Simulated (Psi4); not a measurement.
**C2H3IO (acetyl iodide) at M06-2X/def2-SVP (core potential)**

What is the vertical singlet–triplet gap of C2H3IO (acetyl iodide) at M06-2X/def2-SVP (core potential)? 

The results are computed with Psi4 1.11.

4 further runs of the same task are left out: 1 that didn't finish, 3 set aside as unsound or not needed.

### 1 The molecule

C2H3IO has 7 atoms, charge 0, and is taken as a singlet. SMILES: `CC(=O)I`. The coordinates come from a PBE0-D4/def2-TZVP relaxation.

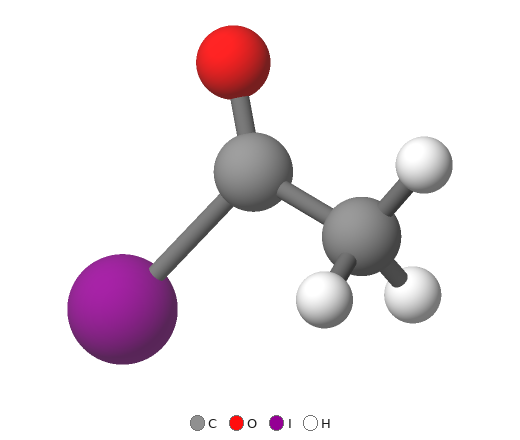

The structure, seen from a chosen angle (carbon grey, oxygen red, iodine purple, hydrogen white).

### 2 The energy at M06-2X/def2-SVP (core potential)

job.dat

```
memory 2200 mb

molecule {
  C
  C 1 r2
  O 2 r3 1 a3
  I 2 r4 3 a4 1 d4
  H 1 r5 2 a5 3 d5
  H 1 r6 5 a6 2 d6
  H 1 r7 5 a7 6 d7

  r2 = 1.491615
  r3 = 1.175238
  a3 = 127.99793
  r4 = 2.198852
  a4 = 120.14057
  d4 = 179.97404
  r5 = 1.09042
  a5 = 109.41561
  d5 = -0.28196
  r6 = 1.091139
  a6 = 110.81634
  d6 = -120.40291
  r7 = 1.091061
  a7 = 110.85243
  d7 = -119.10149
  symmetry c1
  no_reorient
  no_com
}

set {
  basis def2-SVP
  puream true
  e_convergence 1e-09
  d_convergence 1e-08
  scf_type pk
  dft_radial_points 99
  dft_spherical_points 590
}

e_tot, wfn = energy("m06-2x", return_wfn=True)
oeprop(wfn, "LOWDIN_CHARGES", "MAYER_INDICES", "DIPOLE", title="M06-2X")
```

On the command line:

```console
$ psi4 -i job.dat -o job.out -n 1
```

job.out:

```text
[...]
    !!!  WARNING: ECP capability is in beta. Please check occupations closely.  !!!
[...]
  Running in c1 symmetry.
[...]
  Nuclear repulsion =  172.521798088848584
[...]
  Multiplicity = 1
[...]
  Nalpha       = 24
  Nbeta        = 24
[...]
    Number of basis functions: 83
[...]
   @RKS iter   1:  -450.49631811220320   -3.19307e+00   7.22484e-03 ADIIS/DIIS
[...]
   @RKS iter  13:  -450.67951121761308   -1.76215e-12   3.33233e-09 DIIS
[...]
    Orbital Energies [Eh]
    ---------------------
    Doubly Occupied:
       1A    -19.685024     2A    -10.709200     3A    -10.593997
       4A     -7.095079     5A     -5.089872     6A     -5.078566
       7A     -5.077640     8A     -2.058422     9A     -2.054566
      10A     -2.053821    11A     -2.044429    12A     -2.044415
      13A     -1.221061    14A     -0.880550    15A     -0.786606
      16A     -0.636468    17A     -0.567182    18A     -0.558899
      19A     -0.557635    20A     -0.483116    21A     -0.475585
      22A     -0.340571    23A     -0.321391    24A     -0.316372
[...]
  @RKS Final Energy:  -450.67951121761308
   => Energetics <=
    Nuclear Repulsion Energy =            172.5217980888485840
    One-Electron Energy =               -1068.2100058245023320
    Two-Electron Energy =                 465.5787164392303907
    DFT Exchange-Correlation Energy =     -20.5700199211896688
    Empirical Dispersion Energy =           0.0000000000000000
    VV10 Nonlocal Energy =                  0.0000000000000000
    Total Energy =                       -450.6795112176130829
[...]
 Multipole Moments:
 ------------------------------------------------------------------------------------
     Multipole            Electronic (a.u.)      Nuclear  (a.u.)        Total (a.u.)
 ------------------------------------------------------------------------------------
 L = 1.  Multiply by 2.5417464519 to convert [e a0] to [Debye]
 Dipole X            :         -0.0161833            0.0158486           -0.0003348
 Dipole Y            :         47.7784829          -47.8645304           -0.0860475
 Dipole Z            :         25.7796698          -26.8897054           -1.1100356
 Magnitude           :                                                    1.1133658
[...]
```

Run time: 39 s. Hardware: 1 thread of AMD EPYC 7R43 (Zen 3), shared host; peak memory 1.3 GiB.

### 3 The triplet: energy and forces at UM06-2X/def2-SVP (core potential)

input.json

```json
{
 "schema_name": "qcschema_input",
 "schema_version": 1,
 "molecule": {
  "schema_name": "qcschema_molecule",
  "schema_version": 2,
  "symbols": ["C", "C", "O", "I", "H", "H", "H"],
  "geometry": [0.52415334, 1.22550629, 0.31424256, -0.05446191, -1.51735559, 0.01889726, 1.0646717, -3.24768332, 0.84703194, -3.45560988, -2.14185338, -2.28503793, 2.21373857, 1.4482861, 1.47256908, 0.79788016, 2.06352424, -1.5497455, -1.09035308, 2.16961346, 1.18204259],
  "molecular_charge": 0,
  "molecular_multiplicity": 3,
  "fix_symmetry": "c1",
  "fix_com": true,
  "fix_orientation": true
 },
 "driver": "gradient",
 "model": {
  "method": "m06-2x",
  "basis": "def2-SVP"
 },
 "keywords": {
  "reference": "uks",
  "puream": true,
  "e_convergence": 1e-09,
  "d_convergence": 1e-08,
  "scf_type": "pk",
  "dft_radial_points": 99,
  "dft_spherical_points": 590,
  "maxiter": 100,
  "scf_properties": ["WIBERG_LOWDIN_INDICES", "QUADRUPOLE", "LOWDIN_CHARGES"]
 }
}
```

On the command line:

```console
$ psi4 --qcschema input.json -n 1 --memory 2200MB
```

stdout, cut to the lines that bear on the results:

```text
[...]
    !!!  WARNING: ECP capability is in beta. Please check occupations closely.  !!!
[...]
  Running in c1 symmetry.
[...]
  Nuclear repulsion =  172.521789890691906
[...]
  Multiplicity = 3
[...]
  Nalpha       = 25
  Nbeta        = 23
[...]
    Number of basis functions: 83
[...]
   @UKS iter   1:  -450.22841769776932   -2.92167e+00   8.25834e-03 DIIS/ADIIS
[...]
   @UKS iter  34:  -450.51893438668708   -2.61480e-11   6.20617e-09 DIIS
[...]
   @S^2 Observed:                2.017809348E+00
[...]
    Orbital Energies [Eh]
    ---------------------
    Alpha Occupied:
       1A    -19.702889     2A    -10.617181     3A    -10.587919
       4A     -7.128027     5A     -5.128339     6A     -5.108839
       7A     -5.108070     8A     -2.096264     9A     -2.090398
      10A     -2.089724    11A     -2.073459    12A     -2.073457
      13A     -1.238446    14A     -0.866716    15A     -0.808983
      16A     -0.646045    17A     -0.584201    18A     -0.569312
      19A     -0.554626    20A     -0.486488    21A     -0.482805
      22A     -0.374283    23A     -0.347945    24A     -0.341791
      25A     -0.174889
    Alpha Virtual:
[...]
  @UKS Final Energy:  -450.51893438668708
   => Energetics <=
    Nuclear Repulsion Energy =            172.5217898906919061
    One-Electron Energy =               -1067.7789039024055455
    Two-Electron Energy =                 465.3105051470690228
    DFT Exchange-Correlation Energy =     -20.5723255220425187
    Empirical Dispersion Energy =           0.0000000000000000
    VV10 Nonlocal Energy =                  0.0000000000000000
    Total Energy =                       -450.5189343866870786
[...]
 Multipole Moments:
[...]
  -Total Gradient:
     Atom            X                  Y                   Z
    ------   -----------------  -----------------  -----------------
       1        0.007764229813    -0.004444503272     0.005774861238
       2        0.058834263151    -0.111538278104     0.043849494458
       3       -0.060314357108     0.121862621021    -0.045539931471
       4       -0.001343529398     0.007510838412    -0.001134407082
       5       -0.002980974248     0.000528074955    -0.002108141258
       6       -0.004714444719    -0.006815736360     0.004989117792
       7        0.002775360476    -0.007095023836    -0.005817176779
[...]
```

The result, in JSON:

```text
{
 "driver": "gradient",
 "model": {
  "method": "m06-2x",
  "basis": "def2-SVP"
 },
 "success": true,
 "return_result": [0.0077642298131910025, -0.004444503271501142, 0.005774861238192489, 0.05883426315095974, -0.11153827810447349, 0.04384949445768739, -0.06031435710848371, 0.12186262102074627, -0.04553993147069178, -0.0013435293983630192, 0.007510838412225481, -0.001134407082045926, -0.002980974248147472, 0.0005280749548805547, -0.0021081412583705272, -0.004714444718899438, -0.006815736359590499, 0.00498911779218697, 0.0027753604761892037, -0.00709502383572487, -0.005817176779374031],
 "properties": {
  "calcinfo_nbasis": 83,
  "calcinfo_nmo": 83,
  "calcinfo_nalpha": 25,
  "calcinfo_nbeta": 23,
  "calcinfo_natom": 7,
  "nuclear_repulsion_energy": 172.5217898906919,
  "return_energy": -450.5189343866871,
  "return_gradient": [0.0077642298131910025, -0.004444503271501142, 0.005774861238192489, 0.05883426315095974, -0.11153827810447349, 0.04384949445768739, -0.06031435710848371, 0.12186262102074627, -0.04553993147069178, -0.0013435293983630192, 0.007510838412225481, -0.001134407082045926, -0.002980974248147472, 0.0005280749548805547, -0.0021081412583705272, -0.004714444718899438, -0.006815736359590499, 0.00498911779218697, 0.0027753604761892037, -0.00709502383572487, -0.005817176779374031],
  "scf_one_electron_energy": -1067.7789039024055,
  "scf_two_electron_energy": 465.310505147069,
  "scf_xc_energy": -20.57232552204252,
  "scf_dipole_moment": [-0.1714879447980593, 0.7155506237964744, -0.14375258935243806],
  "scf_total_energy": -450.5189343866871,
  "scf_total_gradient": [0.0077642298131910025, -0.004444503271501142, 0.005774861238192489, 0.05883426315095974, -0.11153827810447349, 0.04384949445768739, -0.06031435710848371, 0.12186262102074627, -0.04553993147069178, -0.0013435293983630192, 0.007510838412225481, -0.001134407082045926, -0.002980974248147472, 0.0005280749548805547, -0.0021081412583705272, -0.004714444718899438, -0.006815736359590499, 0.00498911779218697, 0.0027753604761892037, -0.00709502383572487, -0.005817176779374031],
  "scf_iterations": 34
 }
}
```

Wall time 2.7 min (1 thread of AMD EPYC 7R43 (Zen 3), shared host); peak memory 1.3 GiB.

### 4 Results

Level: M06-2X/def2-SVP (core potential).

| quantity | value |
| --- | --- |
| singlet: total energy | -450.67951 Eh |
| singlet: dipole moment | 2.83 D |
| singlet: HOMO energy | -8.61 eV |
| singlet: LUMO energy | -0.04 eV |
| singlet: HOMO–LUMO gap | 8.57 eV |
| triplet: total energy | -450.51893 Eh |
| triplet: dipole moment | 1.91 D |
| triplet: HOMO energy (highest over α and β) | -4.76 eV |
| triplet: LUMO energy (lowest over α and β) | -4.39 eV |
| triplet: ⟨S²⟩ | 2.018 |
| triplet: largest force on an atom | 7.374 eV/Å |
| vertical energy of the triplet above the singlet | 4.370 eV |

What this shows: At this shape the triplet lies 4.37 eV (101 kcal/mol) above the singlet.
